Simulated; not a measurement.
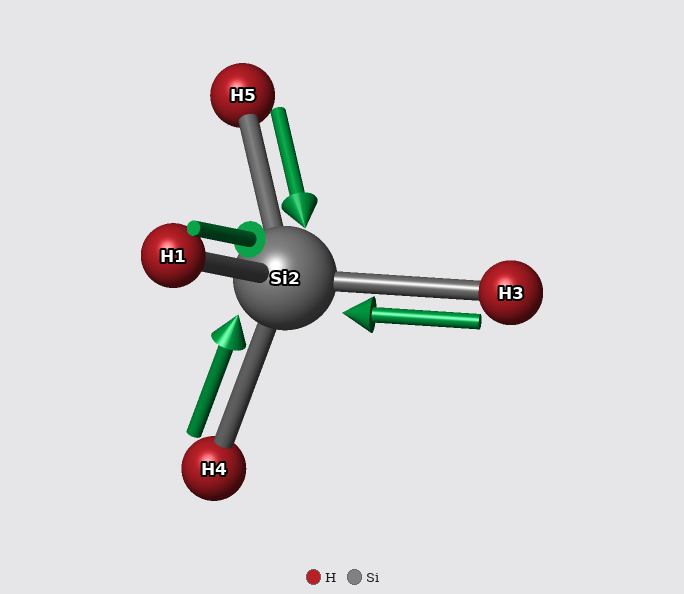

The arrows show one normal mode. Harmonic vibrations computed with RKS PBE0-D4/def2-TZVP at a stationary point of the same level.

### What kind of motion is it?

Mostly in-phase stretching of 4 Si–H bonds.

### At what wavenumber does it lie?

2235 cm⁻¹; it is mode 6 of 9 counted from the lowest.

Time and hardware: a run of the PBE0-D4/def2-TZVP vibrational analysis behind this (5 atoms in its input) needed 4.7 s of wall time on 4 threads of Arm Neoverse V2. The host was shared with other jobs. The program was a development build.
